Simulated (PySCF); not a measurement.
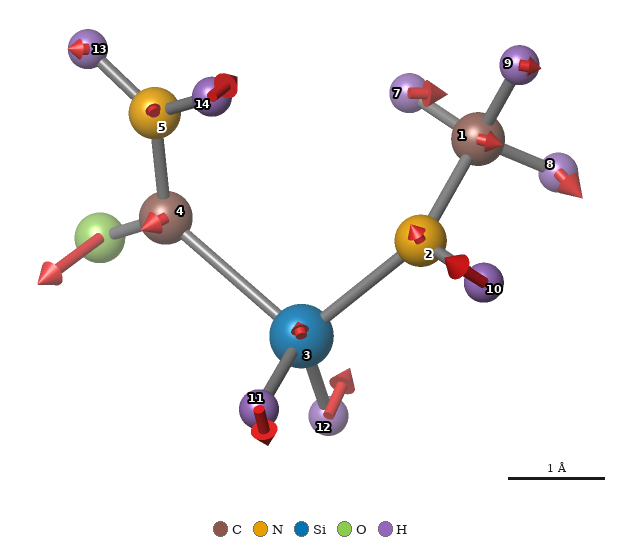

This is a relaxation of C2H8N2OSi. The starting structure is drawn; red arrows show the displacements, magnified 2 times. The two geometries are superimposed by the best rigid fit.

Style: ball-and-stick. Shown face on.

The start comes from GFN2-xTB. Its atoms were then displaced at random by about 0.01 Å.

Level of theory: PySCF, PBE0-D3(BJ)/def2-SVP geometry optimisation, gas phase. 

Q: Atoms of which element are displaced furthest, and by how much?

A: Oxygen: up to 0.51 Å, against 0.33 Å for hydrogen.

Q: What happened in the run?

A: The O atom moves most after the best rigid fit: 0.51 Å. By element the largest moves are O 0.51 Å, H 0.33 Å, C 0.16 Å, N 0.11 Å, Si 0.09 Å. Among the contacts that change: H–Si 1.444 → 1.495 Å, C–H 1.069 → 1.102 Å, C–N 1.326 → 1.357 Å, C–Si 1.954 → 1.927 Å. Among the angles between lasting bonds that change: N–Si–H 119.2° → 114.9°, N–Si–H 103.4° → 107.0°, N–Si–C 104.9° → 108.2°. Among other motions, groups turn about C–Si by about 20°, N–Si by about 20°. The energy falls by 20.6 kJ/mol in 9 geometry steps. Cost: 70 s on 1 thread of Arm Neoverse V1 (shared host).
